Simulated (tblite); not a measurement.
## Ga₂SbAs: single-point calculation

The run: single-point calculation of Ga₂SbAs (4 atoms in the cell). Method and program: with the settings of its input (tblite 0.8.0).

The structure was built on a prototype by a generator; it need not be a known phase. The run did not end well. The geometry comes from this level: r2SCAN.

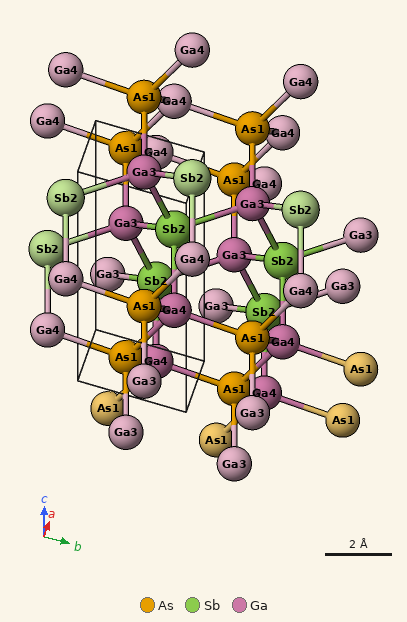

The structure (ball-and-stick view of the cell of the calculation, repeated 2 × 2 × 1, seen at an oblique angle; neighbours outside the cell are drawn fainter; atoms are numbered from 1 in the order of the input). Near neighbours in the crystal (not all of them lie inside the picture): As has 4 Ga at 2.46 to 2.52 Å; Sb has 4 Ga at 2.60 to 2.66 Å; Ga has 1 As at 2.46 Å and 3 Sb at 2.60 Å; Ga has 3 As at 2.52 Å and 1 Sb at 2.66 Å.

## The input
```python
import json
from ase import Atoms
from ase.build import make_supercell
from ase.units import Bohr, GPa, Hartree
from tblite.interface import Calculator

atoms = Atoms(['As', 'Sb', 'Ga', 'Ga'],
              cell=[[4.16544524, 0.0, 0.0], [-2.08272262, 3.6073814, 0.0], [0.0, 0.0, 6.86978223]],
              scaled_positions=[[0.666666667, 0.333333333, -0.000612798], [0.333333333, 0.666666667, 0.498581868], [0.666666667, 0.333333333, 0.640681592], [0.333333333, 0.666666667, 0.111349339]],
              pbc=True)
cluster = make_supercell(atoms, [[1, 0, 0], [0, 1, 0], [0, 0, 1]])
calc = Calculator('GFN2-xTB', cluster.numbers, cluster.positions / Bohr, lattice=cluster.cell[:] / Bohr, periodic=cluster.pbc)
calc.set('temperature', 0.02 / Hartree)
calc.set('max-iter', 150)
res = calc.singlepoint()
levels = res.get('orbital-energies') * Hartree
nv = round(res.get('orbital-occupations').sum() / 2)
cells = len(cluster) // len(atoms)
out = {'energy_per_cell': res.get('energy') * Hartree / cells, 'homo': levels[nv - 1], 'lumo': levels[nv],
       'stress': (-res.get('virial') * Hartree / cluster.get_volume() / GPa).tolist(), 'charges': res.get('charges')[:len(atoms)].tolist(), 'electrons': 2 * nv / cells}
json.dump(out, open('results.json', 'w'))
for key, value in out.items():
    print(key, value)
```

Hardware: 1 thread of Arm Neoverse V2, 24 GiB of memory available, shared host.

Command:
```bash
python run.py
```

## Output
```
------------------------------------------------------------
  cycle        total energy    energy error   density error
------------------------------------------------------------
      1     -5.844833254130  -5.8683413E+00   5.9598453E-01
      2     -5.964816683574  -1.1998343E-01   9.8878798E-01
      3     -6.388515629109  -4.2369895E-01   7.5451441E-01
      4     -6.087395637758   3.0111999E-01   8.0487281E-01
      5     -6.504578918354  -4.1718328E-01   5.5996378E-01
      6     -6.512466792881  -7.8878745E-03   5.9861817E-01
      7     -6.448968226318   6.3498567E-02   4.6339035E-01
      8     -6.483504126182  -3.4535900E-02   3.9214559E-01
      9     -6.488710812168  -5.2066860E-03   3.9337146E-01
     10     -6.481710784996   7.0000272E-03   3.0290448E-01
     11     -6.512185887242  -3.0475102E-02   3.3400935E-01
     12     -6.521501293433  -9.3154062E-03   3.2688331E-01
     13     -6.545208795926  -2.3707502E-02   3.1360148E-01
     14     -6.444235002157   1.0097379E-01   4.0779258E-01
     15     -6.445196333711  -9.6133155E-04   4.0444850E-01
     16     -6.429465929763   1.5730404E-02   4.6347977E-01
     17     -6.430777359150  -1.3114294E-03   4.6473169E-01
     18     -6.427851635507   2.9257236E-03   4.6060366E-01
     19     -6.421515957312   6.3356782E-03   4.2002895E-01
     20     -6.425027491618  -3.5115343E-03   4.0634045E-01
     21     -6.425218418538  -1.9092692E-04   4.0226561E-01
     22     -6.446574134108  -2.1355716E-02   3.4765748E-01
     23     -6.605620407383  -1.5904627E-01   5.6371428E-01
     24     -6.449811834984   1.5580857E-01   2.4687897E-01
     25     -6.453299041452  -3.4872065E-03   2.3365400E-01
     26     -6.450736494485   2.5625470E-03   2.2613210E-01
     27     -6.413964199296   3.6772295E-02   2.2484893E-01
     28     -6.430858153662  -1.6893954E-02   2.0094137E-01
     29     -6.431700279956  -8.4212629E-04   2.0409220E-01
     30     -6.445466145562  -1.3765866E-02   2.2281006E-01
     31     -6.493742885161  -4.8276740E-02   3.6205334E-01
     32     -6.497074524723  -3.3316396E-03   3.6843562E-01
     33     -6.459968447750   3.7106077E-02   2.8223625E-01
     34     -6.476692314125  -1.6723866E-02   3.1986005E-01
     35     -6.423484285064   5.3208029E-02   2.1294291E-01
     36     -6.400207402144   2.3276883E-02   2.7185380E-01
     37     -6.393299656916   6.9077452E-03   2.9637956E-01
     38     -6.395488483369  -2.1888265E-03   2.8974162E-01
     39     -6.402480970725  -6.9924874E-03   2.6843997E-01
     40     -6.414592046250  -1.2111076E-02   2.2902356E-01
     41     -6.437069030254  -2.2476984E-02   2.0410741E-01
     42     -6.537591643949  -1.0052261E-01   3.5788646E-01
     43     -6.646829847365  -1.0923820E-01   4.5765437E-01
     44     -6.688540713250  -4.1710866E-02   4.9083439E-01
     45     -6.666247121162   2.2293592E-02   4.7290635E-01
     46     -6.658657415139   7.5897060E-03   4.7258065E-01
     47     -6.636762185227   2.1895230E-02   4.5952228E-01
     48     -6.567669928029   6.9092257E-02   3.9751638E-01
     49     -6.506819557427   6.0850371E-02   3.2175301E-01
     50     -6.510825873419  -4.0063160E-03   3.2154363E-01
     51     -6.511365299416  -5.3942600E-04   3.2230326E-01
     52     -6.504188316582   7.1769828E-03   3.1235242E-01
     53     -6.485770579561   1.8417737E-02   2.8323927E-01
     54     -6.474172448804   1.1598131E-02   2.6016354E-01
     55     -6.465952822285   8.2196265E-03   2.4250905E-01
     56     -6.461406929749   4.5458925E-03   2.3266123E-01
     57     -6.460727958026   6.7897172E-04   2.3157863E-01
     58     -6.461588202834  -8.6024481E-04   2.3079755E-01
     59     -6.458397357882   3.1908450E-03   2.1953736E-01
     60     -6.450383375864   8.0139820E-03   2.0273650E-01
     61     -6.442434916223   7.9484596E-03   1.9551522E-01
     62     -6.435049393106   7.3855231E-03   1.9248812E-01
     63     -6.412468819339   2.2580574E-02   2.4269502E-01
     64     -6.390100721225   2.2368098E-02   3.6272676E-01
     65     -6.366037410946   2.4063310E-02   4.6716455E-01
     66     -6.362491979596   3.5454314E-03   4.7768319E-01
     67     -6.368551137941  -6.0591583E-03   4.7323294E-01
     68     -6.369856081074  -1.3049431E-03   4.9379839E-01
     69     -6.372790817658  -2.9347366E-03   4.8532817E-01
     70     -6.389480871998  -1.6690054E-02   4.1689188E-01
     71     -6.416820137104  -2.7339265E-02   2.9792348E-01
     72     -6.452134598515  -3.5314461E-02   3.1663771E-01
     73     -6.408523491468   4.3611107E-02   3.3220482E-01
     74     -6.327974879193   8.0548612E-02   6.3632172E-01
     75     -5.818123186988   5.0985169E-01   1.3758750E+00
     76      1.540382781824   7.3585060E+00   9.5147368E+00
     77      15.33108008327   1.3790697E+01   6.7712230E+01
     78      18.75004579503   3.4189657E+00   2.5522334E+02
     79      11.55203172307  -7.1980141E+00   1.3710361E+02
     80      20.69991415978   9.1478824E+00   7.0744676E+01
     81      14.89402915582  -5.8058850E+00   4.8357096E+02
     82      13.56909035731  -1.3249388E+00   2.7788203E+02
     83    -0.1034815206679  -1.3672572E+01   8.4892198E+02
     84     -27.58986187405  -2.7486380E+01   5.2789958E+02
     85      3.513767534139   3.1103629E+01   1.0810821E+03
     86     -120.6643165656  -1.2417808E+02   1.3268900E+03
     87     -120.1362320746   5.2808449E-01   1.2882665E+03
     88     -69.75258296656   5.0383649E+01   9.1041170E+02
     89      1.824830220998   7.1577413E+01   1.0865358E+03
     90      12.10180834178   1.0276978E+01   8.3001856E+02
     91      16.84962341146   4.7478151E+00   1.2915125E+03
     92      19.58664996546   2.7370266E+00   2.2987026E+03
     93      19.63225048412   4.5600519E-02   2.4103209E+03
     94      19.53943820036  -9.2812284E-02   2.0131891E+03
     95      21.07954861801   1.5401104E+00   1.2145988E+03
     96      20.70808217733  -3.7146644E-01   1.7403019E+03
     97      20.26091600290  -4.4716617E-01   2.5670655E+03
     98      20.35640873656   9.5492734E-02   2.9833058E+03
     99      20.35983200327   3.4232667E-03   3.0731506E+03
    100      20.40596135197   4.6129349E-02   2.7831282E+03
    101      20.52394898941   1.1798764E-01   2.3388273E+03
    102      20.62587013355   1.0192114E-01   1.9151324E+03
    103      21.01737354115   3.9150341E-01   1.4884693E+03
    104      23.17703569378   2.1596622E+00   1.2042101E+03
    105      24.91645208052   1.7394164E+00   1.1529546E+03
    106      23.16652268152  -1.7499294E+00   1.0790659E+03
    107      21.57343346012  -1.5930892E+00   7.3829965E+02
    108      22.31582349775   7.4239004E-01   4.1240658E+02
    109      7.875192998137  -1.4440630E+01   2.4304677E+02
    110     -120.2006020276  -1.2807580E+02   1.3984303E+02
    111     -102.3307067066   1.7869895E+01   1.7116518E+02
    112     -123.2358863556  -2.0905180E+01   1.5180425E+02
    113     -115.7371010117   7.4987853E+00   1.8199101E+02
    114     -102.8631720350   1.2873929E+01   1.9517519E+02
    115     -91.36878651424   1.1494386E+01   2.8564849E+02
    116     -127.5244070096  -3.6155620E+01   1.7848684E+02
    117     -100.9789211124   2.6545486E+01   2.1155811E+02
    118     -110.7708633369  -9.7919422E+00   2.0356003E+02
    119     -115.5382735496  -4.7674102E+00   1.9736789E+02
    120     -99.90408430530   1.5634189E+01   2.0451832E+02
    121     -117.1666609056  -1.7262577E+01   1.9695868E+02
    122     -126.9424576395  -9.7757967E+00   1.8096744E+02
    123     -94.83995438952   3.2102503E+01   1.7036377E+02
    124     -78.24539961798   1.6594555E+01   2.3262952E+02
    125    -0.8689463607500   7.7376453E+01   3.0076563E+02
    126      10.55164009736   1.1420586E+01   2.9134562E+02
    127      9.992205292383  -5.5943480E-01   2.8170636E+02
    128     0.7426324179509  -9.2495729E+00   2.1113452E+02
    129      12.38446475971   1.1641832E+01   1.9393126E+02
    130      14.86623257657   2.4817678E+00   1.8209780E+02
    131      13.69491641242  -1.1713162E+00   3.1075658E+02
    132      13.68202415071  -1.2892262E-02   2.0703120E+02
    133      9.297767910791  -4.3842562E+00   6.5720393E+01
    134      13.38481219828   4.0870443E+00   6.4164264E+02
    135      19.65130542503   6.2664932E+00   4.4195487E+02
    136      10.05485582331  -9.5964496E+00   3.6222794E+02
    137      2.038726057030  -8.0161298E+00   1.0163395E+02
    138      14.23797986724   1.2199254E+01   5.8834652E+02
    139      1.459555491935  -1.2778424E+01   3.6920461E+02
    140      10.44008947334   8.9805340E+00   5.0282732E+02
    141      3.914845136904  -6.5252443E+00   5.4765796E+02
    142      2.774330056894  -1.1405151E+00   5.4206935E+02
    143     -8.886825765226  -1.1661156E+01   2.2397870E+02
    144     -78.09452188687  -6.9207696E+01   1.2508317E+02
    145      3.637289456222   8.1731811E+01   3.8710009E+02
    146      13.42538990843   9.7881005E+00   1.3310547E+02
    147      13.76387376053   3.3848385E-01   5.8565889E+02
    148      11.65554531822  -2.1083284E+00   4.5589968E+01
    149      13.79536026311   2.1398149E+00   1.2471488E+02
    150      13.09967584820  -6.9568441E-01   3.7112250E+02
------------------------------------------------------------

 total:                                   0.361 sec
tblite.exceptions.TBLiteRuntimeError: SCF not converged in 150 cycles
```

## Outcome

```json
{"quantity": "outcome", "value": "not converged"}
{"quantity": "space group (tolerance 0.01 Å)", "value": "P3m1 (156)"}
{"quantity": "wall time", "value": "0.91 s"}
{"quantity": "peak memory", "value": "0.092 GiB"}
```

## What went wrong

Some settings of this run were drawn to be unusual or wrong. The run did not converge. Its last values are not results.
